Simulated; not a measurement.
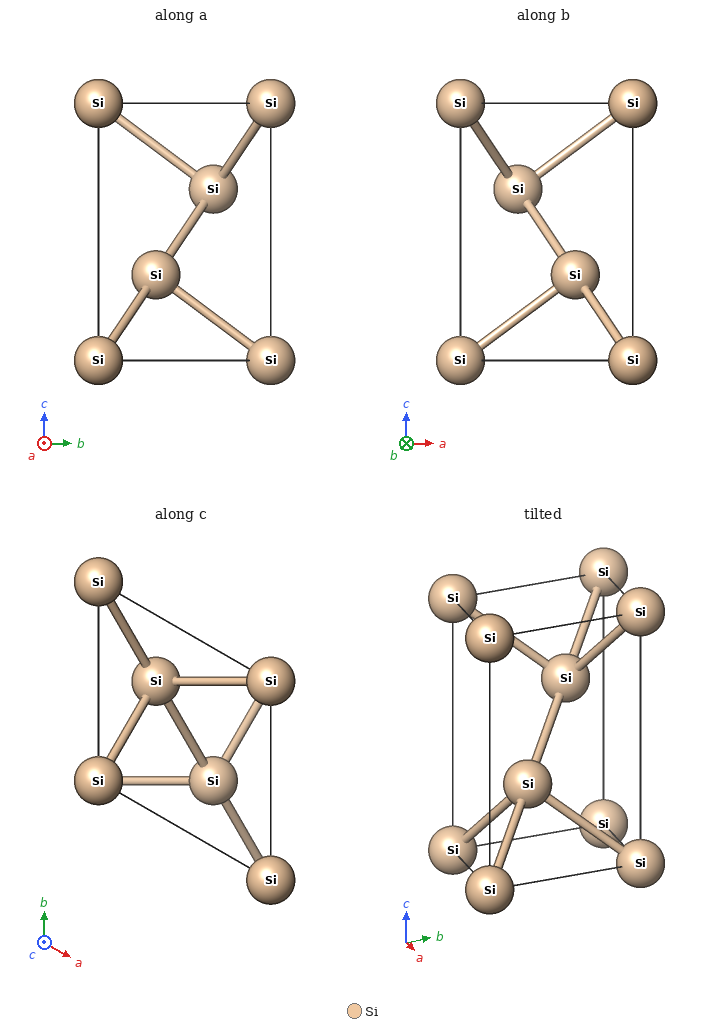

Drawn in the ball-and-stick manner and seen along the a axis, along the b axis, along the c axis and slightly off an axis. Lines trace the edges of the conventional unit cell.

Lattice parameters: a = 3.4880 Å, b = 3.4880 Å, c = 4.5073 Å, α = 90.000°, β = 90.000°, γ = 120.000°.

**Express the structure as a CIF with its space group and independent sites.**

```cif
data_structure
_symmetry_space_group_name_H-M 'R -3 m :H'
_symmetry_Int_Tables_number 166
_cell_length_a 3.4880
_cell_length_b 3.4880
_cell_length_c 4.5073
_cell_angle_alpha 90.000
_cell_angle_beta 90.000
_cell_angle_gamma 120.000
_cell_volume 47.49
loop_
_atom_site_label
_atom_site_type_symbol
_atom_site_symmetry_multiplicity
_atom_site_Wyckoff_symbol
_atom_site_fract_x
_atom_site_fract_y
_atom_site_fract_z
_atom_site_occupancy
Si1 Si 3 a 0.0000 0.0000 0.0000 1
```

Origin of the cell: a structure type filled with this element by a generator (whether the element takes this form wasn't checked). Earlier steps of the study may have refined or changed the cell and positions. The program was used for an electronic-structure calculation on it.

Timing: the PBEsol single point behind this (8 atoms in its input) needed 8.2 s of wall time on one thread (processor not recorded). The program was a development build.
